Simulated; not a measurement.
# SiC (model cell, started as CsCl type): a soft mode frozen in, part 2 of 3

Which phase does SiC (model cell, started as CsCl type) fall into along its unstable mode, and how much energy does it gain?

DFT PBEsol, scalar-relativistic, plane waves, norm-conserving pseudopotentials.

So far, highest frequency on the path or at a solved wavevector (cm⁻¹): step 2 (the dispersion) 429. Also lowest frequency on the path (cm⁻¹): step 2 -795.

The structure was built from a prototype and need not be the compound's stable phase.

## Step 5: Energy along the mode, all amplitudes (two of the runs are shown above)

An imaginary frequency means negative curvature, so the energy should fall and then rise again as anharmonic terms take over.

Numbers from this step:

```
depth at the lowest point sampled  : 592.0 meV/atom
largest atomic shift at that point : 0.6 Å
```

Table of energy from the parent by largest atomic shift:

| largest atomic shift (Å) | energy from the parent (meV/atom) |
| --- | --- |
| 0.000 | 0 |
| 0.040 | -5.99 |
| 0.080 | -22.8 |
| 0.140 | -65.4 |
| 0.220 | -147 |
| 0.320 | -276 |
| 0.450 | -445 |
| 0.600 | -592 |

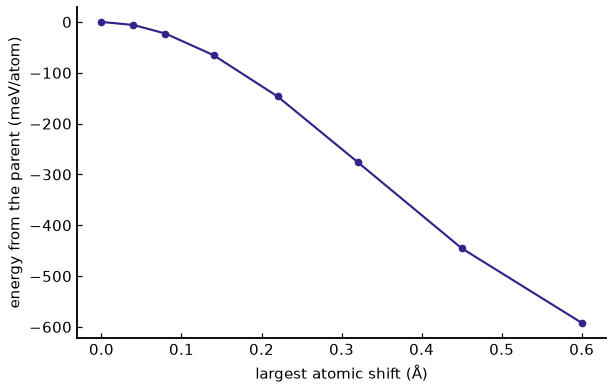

Energy from the parent, plotted against largest atomic shift.

Displacement at unit largest shift by atom:

| atom | x (Å) | y (Å) | z (Å) | size |
| --- | --- | --- | --- | --- |
| Si1 | 0.00 | 0.00 | 0.00 | 0.00 |
| Si2 | 0.00 | 0.00 | 0.00 | 0.00 |
| Si3 | 0.00 | 0.00 | 0.00 | 0.00 |
| Si4 | 0.00 | 0.00 | 0.00 | 0.00 |
| C5 | -1.00 | 0.00 | 0.00 | 1.00 |
| C6 | 1.00 | 0.00 | 0.00 | 1.00 |
| C7 | 1.00 | 0.00 | 0.00 | 1.00 |
| C8 | -1.00 | 0.00 | 0.00 | 1.00 |

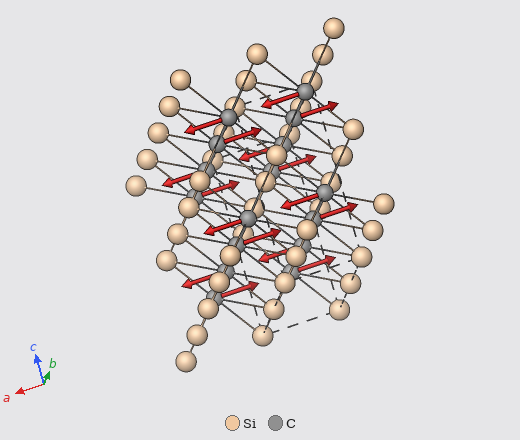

Displacement at unit largest shift as arrows, the longest 1 Å. 2×2×1 cells are drawn. Some periodic images of atoms are drawn too.

The lowest of the steps tried is the last one, at 0.6 Å, 592 meV/atom below the parent; the bottom of the well need not coincide with a step.

## Step 6: Relaxing from the distorted cell

Starting from the lowest point found, all atoms and the cell are let go, so that strain and other modes of the same symmetry can join in.

File input.yaml:

```yaml
crystal:
  lattice:
    - [-2.6224102767, 0.0, 0.0]
    - [0.0, 0.0, -5.2448205534]
    - [0.0, -5.2448205534, -2.6224102767]
  atoms:
    - { symbol: Si, position: [0.0, 0.75, 0.5] }
    - { symbol: Si, position: [0.0, 0.25, 0.5] }
    - { symbol: Si, position: [0.0, 0.5, 0.0] }
    - { symbol: Si, position: [0.0, 0.0, 0.0] }
    - { symbol: C, position: [0.728797151, 0.625, 0.25] }
    - { symbol: C, position: [0.271202849, 0.125, 0.25] }
    - { symbol: C, position: [0.271202849, 0.375, 0.75] }
    - { symbol: C, position: [0.728797151, 0.875, 0.75] }
kpoints:
  mp_grid: { grid: [14, 8, 8] }
hamiltonian:
  xc: pbesol
  pseudopotentials: { kind: nc }
scf:
  occupations: { method: methfessel_paxton, width: 0.2 }
output:
  forces: true
  stress: true
  eigenvalues: true
relax:
  adjacent_minimum: "off"
  f_tol: 0.002
  max_steps: 120
  cell: { stress_tol: 0.03 }
```

Command:

```console
> dft run input.yaml --threads 4 --pin off --max-ram 10240MiB --backend cpu --events-out ev --progress --plain --runs-dir out
```

Numbers of over 12 decimals in the logs are rounded to 6 here.

Log:

```text
[...]
Crystal: 8 atoms, lattice volume = 72.138 Å³
Basis set: ecut = 1115.666836 eV, 6113 PW (Γ), exchange–correlation on 60×120×128 points (8 copies of the dense FFT grid, shifted against one another)
Bands: 24, of which v1, the nominal top of the filled ones, is band 16 counted from 1 (15 counted from 0)
Symmetry: 8 space group operations
[...]
k-points: 168 of 896
[...]
SCF iter   1: F=—  HF=-1108.090528 eV  |F-HF|=—  |Δ(HF+E_count)|=         —  Δρ=1.05e-1  dr2=9.79e0  ethr=3.10e-3  ⟨swp⟩=6.4  Hψ=21771  notcnv=0
[...]
SCF iter   7: F=-1105.118697 eV  HF=-1105.118697 eV  |F-HF|=2.07e-9  |Δ(HF+E_count)|=   1.97e-8  S|Δr|=    0.00e0  Δρ=2.25e-6  dr2=3.15e-9  ethr=2.80e-10  ⟨swp⟩=2.0  Hψ=13768  notcnv=0
SCF 1 converged in 7 iterations: F = -1105.118697 eV  dr2 = 3.15e-9
relax step   1: F+E_penalty+E_count = -1105.11869715 eV  Δ(F+E_penalty+E_count) = +0.000e0 eV  max|allowed force component| = 1.496e0 eV/Å  Δτ_max = 0.0000 Å  P = +2.868 GPa  Ω = 72.138 Å³  (7 SCF iters, dr2 threshold 1.00e-7 eV, accepted)
Crystal: 8 atoms, lattice volume = 75.603 Å³
Basis set: ecut = 1115.666836 eV, 6381 PW (Γ), exchange–correlation on 60×120×128 points (8 copies of the dense FFT grid, shifted against one another)
[...]
SCF iter   6: F=-1105.746729 eV  HF=-1105.746729 eV  |F-HF|=6.74e-9  |Δ(HF+E_count)|=   1.39e-8  S|Δr|=    0.00e0  Δρ=5.46e-6  dr2=1.72e-8  ethr=2.04e-9  ⟨swp⟩=2.0  Hψ=13840  notcnv=0
the search or the solves at the SCF's close seem to have found levels that the self-consistency loop had missed (the run counts 1). By its estimate they hold under 1e-12 electrons; where the run keeps them, the occupations were computed again with them
SCF 2 converged in 6 iterations: F = -1105.746729 eV  dr2 = 1.72e-8
relax step   2: F+E_penalty+E_count = -1105.74672941 eV  Δ(F+E_penalty+E_count) = -6.280e-1 eV  max|allowed force component| = 9.352e-1 eV/Å  Δτ_max = 0.1078 Å  P = -2.526 GPa  Ω = 75.603 Å³  energy of the carried Pulay correction = -1.621e-3 eV  (6 SCF iters, dr2 threshold 8.00e-7 eV, accepted)
Crystal: 8 atoms, lattice volume = 76.432 Å³
Basis set: ecut = 1115.666836 eV, 6449 PW (Γ), exchange–correlation on 60×120×128 points (8 copies of the dense FFT grid, shifted against one another)
[...]
SCF iter   6: F=-1106.082320 eV  HF=-1106.082320 eV  |F-HF|=1.90e-8  |Δ(HF+E_count)|=   3.08e-7  S|Δr|=    0.00e0  Δρ=1.07e-5  dr2=5.98e-8  ethr=2.50e-9  ⟨swp⟩=7.6  Hψ=20024  notcnv=0
[...]
SCF 3 converged in 6 iterations: F = -1106.082320 eV  dr2 = 5.98e-8
relax step   3: F+E_penalty+E_count = -1106.08232006 eV  Δ(F+E_penalty+E_count) = -3.356e-1 eV  max|allowed force component| = 2.776e-1 eV/Å  Δτ_max = 0.1077 Å  P = +2.301 GPa  Ω = 76.432 Å³  energy of the carried Pulay correction = -1.997e-3 eV  (6 SCF iters, dr2 threshold 8.00e-7 eV, accepted)
[... from here on, the SCF cycles and remarks between the steps are left out ...]
relax step   4: F+E_penalty+E_count = -1106.13997111 eV  Δ(F+E_penalty+E_count) = -5.765e-2 eV  max|allowed force component| = 9.552e-2 eV/Å  Δτ_max = 0.0421 Å  P = +1.172 GPa  Ω = 77.740 Å³  energy of the carried Pulay correction = -2.583e-3 eV  (5 SCF iters, dr2 threshold 8.00e-7 eV, accepted)
relax step   5: F+E_penalty+E_count = -1106.16364537 eV  Δ(F+E_penalty+E_count) = -2.367e-2 eV  max|allowed force component| = 5.232e-2 eV/Å  Δτ_max = 0.0485 Å  P = -0.224 GPa  Ω = 78.917 Å³  energy of the carried Pulay correction = -3.102e-3 eV  (5 SCF iters, dr2 threshold 8.00e-7 eV, accepted)
relax step   6: F+E_penalty+E_count = -1106.17539269 eV  Δ(F+E_penalty+E_count) = -1.175e-2 eV  max|allowed force component| = 5.720e-2 eV/Å  Δτ_max = 0.0231 Å  P = -0.624 GPa  Ω = 79.006 Å³  energy of the carried Pulay correction = -3.140e-3 eV  (5 SCF iters, dr2 threshold 8.00e-7 eV, accepted)
relax step   7: F+E_penalty+E_count = -1106.20069148 eV  Δ(F+E_penalty+E_count) = -2.530e-2 eV  max|allowed force component| = 4.173e-2 eV/Å  Δτ_max = 0.0383 Å  P = -0.141 GPa  Ω = 78.285 Å³  energy of the carried Pulay correction = -2.824e-3 eV  (5 SCF iters, dr2 threshold 8.00e-7 eV, accepted)
relax step   8: F+E_penalty+E_count = -1106.24266443 eV  Δ(F+E_penalty+E_count) = -4.197e-2 eV  max|allowed force component| = 8.517e-2 eV/Å  Δτ_max = 0.0536 Å  P = -0.200 GPa  Ω = 77.659 Å³  energy of the carried Pulay correction = -2.547e-3 eV  (5 SCF iters, dr2 threshold 8.00e-7 eV, accepted)
relax step   9: F+E_penalty+E_count = -1106.21401847 eV  Δ(F+E_penalty+E_count) = +2.865e-2 eV  max|allowed force component| = 1.797e-1 eV/Å  Δτ_max = 0.1153 Å  P = -0.037 GPa  Ω = 76.744 Å³  energy of the carried Pulay correction = -2.138e-3 eV  (6 SCF iters, dr2 threshold 8.00e-7 eV, rejected (line search))
relax step  10: F+E_penalty+E_count = -1106.27584418 eV  Δ(F+E_penalty+E_count) = -3.318e-2 eV  max|allowed force component| = 1.074e-1 eV/Å  Δτ_max = 0.0949 Å  P = -0.897 GPa  Ω = 78.171 Å³  energy of the carried Pulay correction = -2.774e-3 eV  (8 SCF iters, accepted)
relax step  11: F+E_penalty+E_count = -1106.30709072 eV  Δ(F+E_penalty+E_count) = -3.125e-2 eV  max|allowed force component| = 7.160e-2 eV/Å  Δτ_max = 0.1000 Å  P = -0.321 GPa  Ω = 78.195 Å³  energy of the carried Pulay correction = -2.785e-3 eV  (6 SCF iters, dr2 threshold 8.00e-7 eV, accepted)
relax step  12: F+E_penalty+E_count = -1106.30378803 eV  Δ(F+E_penalty+E_count) = +3.303e-3 eV  max|allowed force component| = 1.636e-1 eV/Å  Δτ_max = 0.1450 Å  P = -1.920 GPa  Ω = 78.497 Å³  energy of the carried Pulay correction = -2.918e-3 eV  (6 SCF iters, dr2 threshold 8.00e-7 eV, rejected (line search))
relax step  13: F+E_penalty+E_count = -1106.32286386 eV  Δ(F+E_penalty+E_count) = -1.577e-2 eV  max|allowed force component| = 2.817e-2 eV/Å  Δτ_max = 0.0725 Å  P = -0.007 GPa  Ω = 78.292 Å³  energy of the carried Pulay correction = -2.827e-3 eV  (8 SCF iters, accepted)
relax step  14: F+E_penalty+E_count = -1106.32500384 eV  Δ(F+E_penalty+E_count) = -2.140e-3 eV  max|allowed force component| = 2.908e-3 eV/Å  Δτ_max = 0.0288 Å  P = -0.007 GPa  Ω = 78.311 Å³  energy of the carried Pulay correction = -2.836e-3 eV  (5 SCF iters, dr2 threshold 8.00e-7 eV, accepted)
relax step  15: F+E_penalty+E_count = -1106.32504340 eV  Δ(F+E_penalty+E_count) = -3.956e-5 eV  max|allowed force component| = 3.823e-4 eV/Å  Δτ_max = 0.0029 Å  P = -0.004 GPa  Ω = 78.305 Å³  energy of the carried Pulay correction = -2.833e-3 eV  (4 SCF iters, dr2 threshold 6.50e-8 eV, accepted)
relax step  16: F+E_penalty+E_count = -1106.33399398 eV  Δ(F+E_penalty+E_count) = -8.951e-3 eV  max|allowed force component| = 3.846e-4 eV/Å  Δτ_max = 0.0000 Å  P = +0.160 GPa  Ω = 78.305 Å³  stress off target by 2.43e-1 GPa  SCF on the basis re-selected at this cell (its energy is not comparable with the rows above)  (5 SCF iters)
relax step  17: F+E_penalty+E_count = -1106.33401620 eV  Δ(F+E_penalty+E_count) = -2.222e-5 eV  max|allowed force component| = 9.287e-5 eV/Å  Δτ_max = 0.0002 Å  P = +0.014 GPa  Ω = 78.341 Å³  energy of the carried Pulay correction = -1.702e-5 eV  (4 SCF iters, dr2 threshold 1.47e-7 eV, accepted)
[...]
SCF iter   4: F=-1106.334033 eV  HF=-1106.334033 eV  |F-HF|=1.14e-12  |Δ(HF+E_count)|=  1.25e-11  S|Δr|=    0.00e0  Δρ=1.27e-7  dr2=6.61e-12  ethr=1.00e-12  ⟨swp⟩=7.7  Hψ=19501  notcnv=0
SCF 18 converged in 4 iterations: F = -1106.334033 eV  dr2 = 6.61e-12
relax step  18: F+E_penalty+E_count = -1106.33403254 eV  Δ(F+E_penalty+E_count) = -1.634e-5 eV  max|allowed force component| = 9.267e-5 eV/Å  Δτ_max = 0.0000 Å  P = +0.014 GPa  Ω = 78.341 Å³  stress off target by 2.11e-2 GPa  SCF on the basis re-selected at this cell (its energy is not comparable with the rows above)  (4 SCF iters)
[...]
SCF converged after 4 iterations
[...]
Free energy (F): -1106.334033 eV
[...]
Internal energy: -1106.330395 eV  (E = F + TS)
E sigma→0 (E₀):  -1106.333123 eV
Entropy (-TS):   -0.003637 eV (-0.455 meV/atom)
Fermi energy:    10.857012 eV
[...]
--- Forces (eV/Å), atoms counted from 1 ---
  atom   1  Si     0.00000000     0.00000000     0.00000000
  atom   2  Si     0.00000000     0.00000000     0.00000000
  atom   3  Si     0.00000000     0.00000000     0.00000000
  atom   4  Si    -0.00000000     0.00000000     0.00000000
  atom   5  C     -0.00000479    -0.00009267     0.00000000
  atom   6  C      0.00000479    -0.00009267    -0.00000000
  atom   7  C      0.00000479     0.00009267    -0.00000000
  atom   8  C     -0.00000479     0.00009267    -0.00000000
  max |Σ_I F_I| component: 1.69e-21 eV/Å
--- Stress (GPa, compression-positive) ---
        0.011582       0.000000       0.000000
        0.000000       0.008519       0.000000
        0.000000       0.000000       0.021140
  P = ⅓ Tr σ = 0.0137 GPa (0.137 kbar)
--- Band table (eV; the first three rows and the last of 168) ---
  k-point 0: bands = [... 12 lower, 9.2850, 10.2666, 11.2484, 12.5813, 13.9725, 14.4494, 14.4494, 14.5218, ... 4 higher]
  k-point 1: bands = [... 12 lower, 10.1705, 10.7631, 11.6035, 12.6224, 13.9016, 14.2593, 14.3646, 14.6521, ... 4 higher]
  k-point 2: bands = [... 12 lower, 9.9202, 12.1520, 12.2728, 12.7433, 13.7111, 13.9893, 14.1068, 14.8356, ... 4 higher]
  k-point 167: bands = [... 12 lower, 7.4400, 7.4400, 8.2681, 8.2857, 10.6322, 11.3292, 11.3292, 11.7125, ... 4 higher]
--- Relaxed structure (16 steps of the walk, 14 accepted, 2 SCFs on fresh bases) ---
  F+E_penalty+E_count = -1106.33403254 eV   max|allowed force component| = 9.267e-5 eV/Å   (the final SCF, on the basis selected at the relaxed cell)
  cell:  # Å, volume = 78.3410 Å³
    - [-2.518643, 0.0, 0.0]
    - [0.0, 0.0, -5.575148]
    - [0.0, -5.579126, -2.787574]
  atoms:
    - { symbol: Si, position: [2.645998593568289e-18, 0.75, 0.5] }
    - { symbol: Si, position: [2.645998593568289e-18, 0.25, 0.5] }
    - { symbol: Si, position: [2.645998593568289e-18, 0.5, 0] }
    - { symbol: Si, position: [2.645998593568289e-18, 0, 0] }
    - { symbol: C, position: [0.999998, 0.625000, 0.249999] }
    - { symbol: C, position: [1.8753866867850353e-6, 0.125000, 0.249999] }
    - { symbol: C, position: [1.8753866867850353e-6, 0.375000, 0.750001] }
    - { symbol: C, position: [0.999998, 0.875000, 0.750001] }
```

Elapsed: 4.7 min, on 4 threads of Arm Neoverse V1, shared host; peak memory 1.2 GiB; 18 min of CPU time.

Relaxation path:

| step | energy less that of the first step (eV) | largest force component (eV/Å) | pressure (GPa) | volume (Å³) |
| --- | --- | --- | --- | --- |
| 1 | 0.0000 | 1.4959 | 2.87 | 72.14 |
| 2 | -0.6280 | 0.9352 | -2.53 | 75.60 |
| 3 | -0.9636 | 0.2776 | 2.30 | 76.43 |
| 4 | -1.0213 | 0.0955 | 1.17 | 77.74 |
| 5 | -1.0449 | 0.0523 | -0.22 | 78.92 |
| 6 | -1.0567 | 0.0572 | -0.62 | 79.01 |
| 7 | -1.0820 | 0.0417 | -0.14 | 78.28 |
| 8 | -1.1240 | 0.0852 | -0.20 | 77.66 |
| 9 | -1.0953 | 0.1797 | -0.04 | 76.74 |
| 10 | -1.1571 | 0.1074 | -0.90 | 78.17 |
| 11 | -1.1884 | 0.0716 | -0.32 | 78.20 |
| 12 | -1.1851 | 0.1636 | -1.92 | 78.50 |
| 13 | -1.2042 | 0.0282 | -0.01 | 78.29 |
| 14 | -1.2063 | 0.0029 | -0.01 | 78.31 |
| 15 | -1.2063 | 0.0004 | 0.00 | 78.31 |
| 16* | -1.2153 | 0.0004 | 0.16 | 78.31 |
| 17 | -1.2153 | 0.0001 | 0.01 | 78.34 |
| 18* | -1.2153 | 0.0001 | 0.01 | 78.34 |

Relaxation steps marked * repeat the geometry before them on a plane-wave basis chosen anew for their cell, so energy and pressure can jump there. Relaxation steps 9, 12 were tried and not accepted.

The run keeps the 8 symmetry operations that it works with, so distortions that break them were not tested.

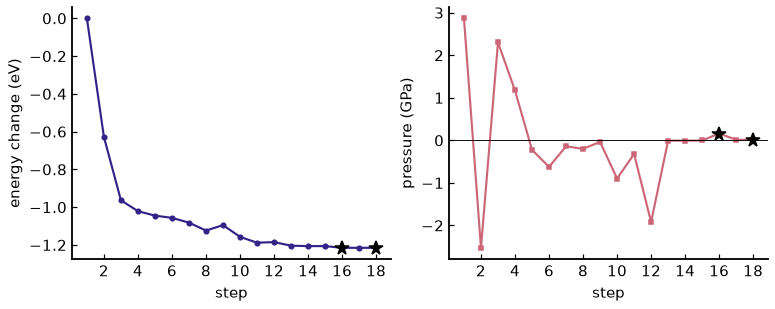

Energy and pressure along the relaxation. Stars mark steps on a basis chosen anew.

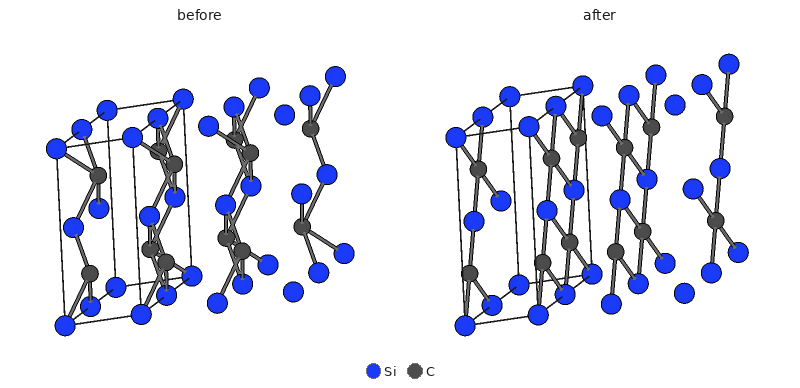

The structure before and after the relaxation, drawn at the same scale. Bonds to atoms that aren't drawn are left out.

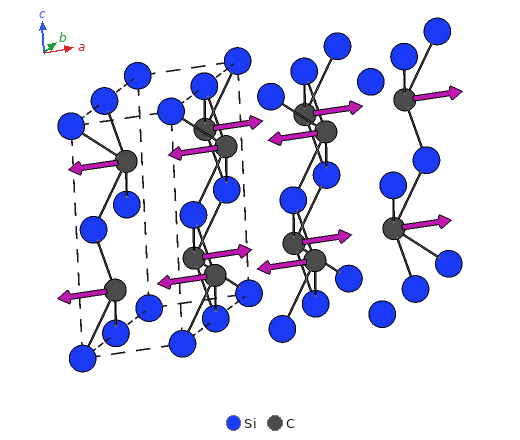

Displacements in the relaxation, exaggerated, measured against the changing cell; the longest in the cell stands for 0.68 Å. Bonds to atoms that aren't drawn are left out. 3×1×1 cells are drawn. Some periodic images of atoms are drawn too.

| cell as run | before | after | change |
| --- | --- | --- | --- |
| a (Å) | 2.622 | 2.519 | -4.0 % |
| b (Å) | 5.245 | 5.575 | +6.3 % |
| c (Å) | 5.864 | 6.237 | +6.4 % |
| α (°) | 63.43 | 63.45 | +0.0 % |
| volume (Å³/atom) | 9.02 | 9.79 | +8.6 % |

The atoms that moved most (Å, as changes of fractional coordinates times the final cell):

| atom | dx | dy | dz | length |
| --- | --- | --- | --- | --- |
| C8 | -0.683 | 0.000 | 0.000 | 0.683 |
| C5 | -0.683 | 0.000 | 0.000 | 0.683 |
| C7 | 0.683 | 0.000 | 0.000 | 0.683 |
| C6 | 0.683 | 0.000 | 0.000 | 0.683 |

The relaxed structure:

```xyz
8
Lattice="-2.5186 0.0000 0.0000 0.0000 0.0000 -5.5751 0.0000 -5.5791 -2.7876" Properties=species:S:1:pos:R:3 pbc="T T T"
Si    0.0000   -2.7896   -5.5751
Si    0.0000   -2.7896   -2.7876
Si    0.0000    0.0000   -2.7876
Si    0.0000    0.0000    0.0000
C    -2.5186   -1.3948   -4.1814
C     0.0000   -1.3948   -1.3938
C     0.0000   -4.1843   -4.1814
C    -2.5186   -4.1843   -6.9689
```

This step gave:

| Property | Result |
| --- | --- |
| pressure | 0.01375 GPa |
| volume per atom | 9.793 Å³ |

The distorted start has space group Cmme; the relaxation ends in P4/mmm.

## Step 7: The new phase in its own primitive cell

The relaxed structure is symmetrised, reduced to its primitive cell and relaxed tightly, as its phonons need.

System of this step: SiC (model cell, started as CsCl type). The structure is tetragonal, space group P4/mmm (No. 123). The conventional cell has a = 2.789 Å, b = 2.789 Å, c = 2.519 Å, α = 90.00°, β = 90.00°, γ = 90.00°. Nearest to Si lie 4 C at 1.97 Å and 2 Si at 2.52 Å. Nearest to C lie 4 Si at 1.97 Å. Farther neighbours are not listed.

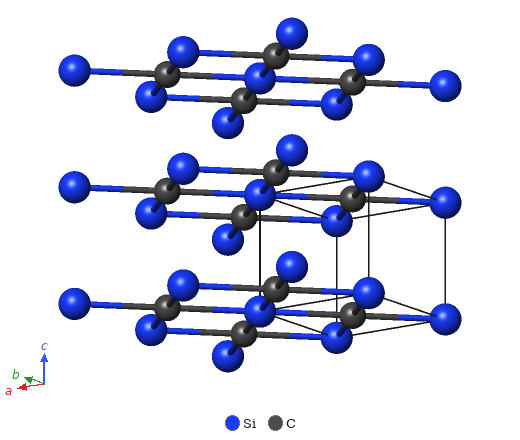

The cell of this step (silicon blue, carbon dark grey). 2×2×2 cells are drawn. Some periodic images of atoms are drawn too.

input.yaml, the sections that differ from step 6:

```yaml
crystal:
  lattice:
    - [2.7885684834, 0.0, 0.0]
    - [0.0, 2.7885684834, 0.0]
    - [0.0, 0.0, 2.5186426399]
  atoms:
    - { symbol: Si, position: [0.0, 0.0, 0.0] }
    - { symbol: C, position: [0.5, 0.5, 0.0] }
kpoints:
  mp_grid: { grid: [16, 16, 16] }
relax:
  adjacent_minimum: "off"
  f_tol: 0.001
  max_steps: 60
  cell: { stress_tol: 0.01 }
# hamiltonian, scf, output: as in step 6
```

Log:

```text
[...]
Crystal: 2 atoms, lattice volume = 19.585 Å³
Basis set: ecut = 1115.666836 eV, 1669 PW (Γ), exchange–correlation on 64×64×60 points (8 copies of the dense FFT grid, shifted against one another)
Bands: 8, of which v1, the nominal top of the filled ones, is band 4 counted from 1 (3 counted from 0)
Symmetry: 16 space group operations
[...]
k-points: 405 of 4096
[...]
0.000000       0.000000      -0.007283
  P = ⅓ Tr σ = -0.0083 GPa (-0.083 kbar)
--- Band table (eV; the first three rows and the last of 405) ---
[...]
--- Relaxed structure (4 steps of the walk, 4 accepted, 1 SCFs on fresh bases) ---
[...]
cell:  # Å, volume = 19.5545 Å³
    - [2.789738, 0, 0.0]
    - [0, 2.789738, 0.0]
    - [0.0, 0.0, 2.512582]
  atoms:
    - { symbol: Si, position: [0, 0, 0.0] }
    - { symbol: C, position: [0.500000, 0.500000, 0.0] }
[key lines of the parts left out:]
SCF converged after 5 iterations
Free energy (F): -276.585864 eV
Fermi energy:    10.898292 eV
```

It took 19 s on 4 threads; peak memory 0.53 GiB.

Relaxation path:

| step | energy less that of the first step (eV) | largest force component (eV/Å) | pressure (GPa) | volume (Å³) |
| --- | --- | --- | --- | --- |
| 1 | 0.0000 | 0.0000 | -0.09 | 19.59 |
| 2 | -0.0001 | 0.0000 | 0.04 | 19.56 |
| 3 | -0.0001 | 0.0000 | 0.02 | 19.55 |
| 4 | -0.0001 | 0.0000 | -0.01 | 19.55 |
| 5* | -0.0001 | 0.0000 | -0.01 | 19.55 |

Relaxation steps marked * repeat the geometry before them on a plane-wave basis chosen anew for their cell, so energy and pressure can jump there.

The run keeps the 16 symmetry operations that it works with, so distortions that break them were not tested.

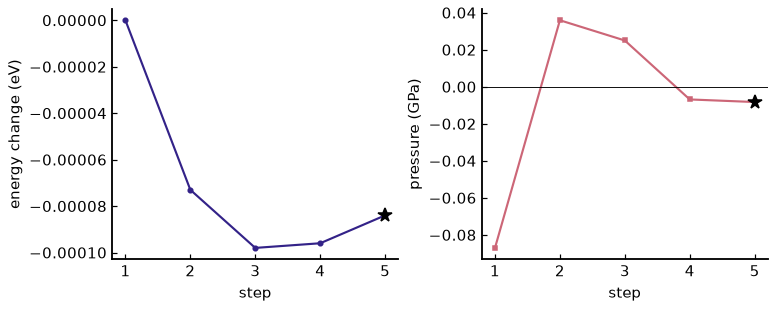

Energy and pressure along the relaxation. Stars mark steps on a basis chosen anew.

| conventional cell, symmetrised | before | after | change |
| --- | --- | --- | --- |
| a (Å) | 2.789 | 2.790 | +0.0 % |
| b (Å) | 2.789 | 2.790 | +0.0 % |
| c (Å) | 2.519 | 2.513 | -0.2 % |
| volume (Å³/atom) | 9.79 | 9.78 | -0.2 % |

The relaxed structure:

```xyz
2
Lattice="2.7897 0.0000 0.0000 0.0000 2.7897 0.0000 0.0000 0.0000 2.5126" Properties=species:S:1:pos:R:3 pbc="T T T"
Si    0.0000    0.0000    0.0000
C     1.3949    1.3949    0.0000
```

This step gave:

```
pressure        : -0.008258 GPa
volume per atom : 9.777 Å³
```

The forces vanish by symmetry and the pressure is -0.008 GPa, within the tolerances set. The cell now holds 9.78 Å³/atom.

[end of part 2 of 3]

[Logs are printed without paths, hosts, clocks, repeated set-up lines and the standing remarks that a program may print on its own settings, such as how far it seeks lower states.]

[Hosts, paths, dates, database ids (printed as entryN), source tags and the programs' standing remarks are cut or masked in the printed files.]
